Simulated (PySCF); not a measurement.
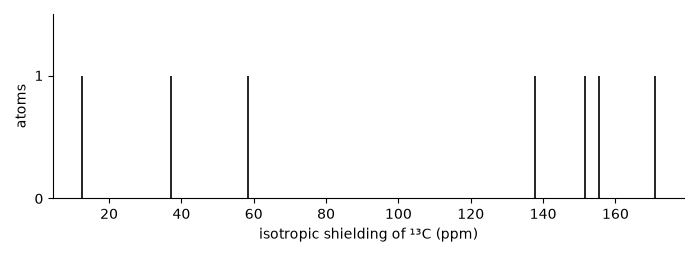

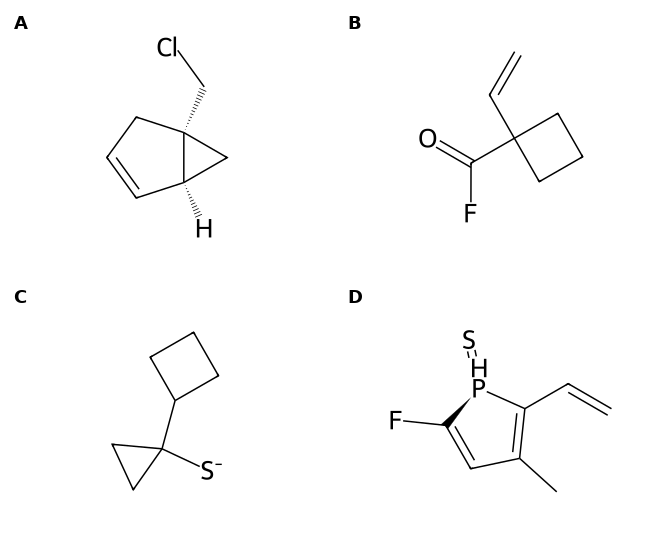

The sticks are computed shieldings of one of the molecules, for one fixed geometry (GFN2-xTB) with near-equal lines merged to their mean. Low shielding means a high chemical shift. Method: GIAO PBE0/pcSseg-1 NMR shielding, non-relativistic, gas phase (PySCF 2.14.0).

Match the spectrum to a structure.

Answer. B, `C=CC1(C(=O)F)CCC1`. Its 7 C atoms give lines at 12.5, 37.0, 58.5, 137.8, 151.5, 155.4, 170.9 ppm.

Cost: 4 timed runs behind this (PBE0/pcSseg-1 NMR shielding; inputs of 17 to 19 atoms) needed 35 to 75 s of wall time each, on one thread of Intel Xeon Platinum 8488C or Intel Xeon at 2.7 GHz. The hosts were shared, so the times are rough.
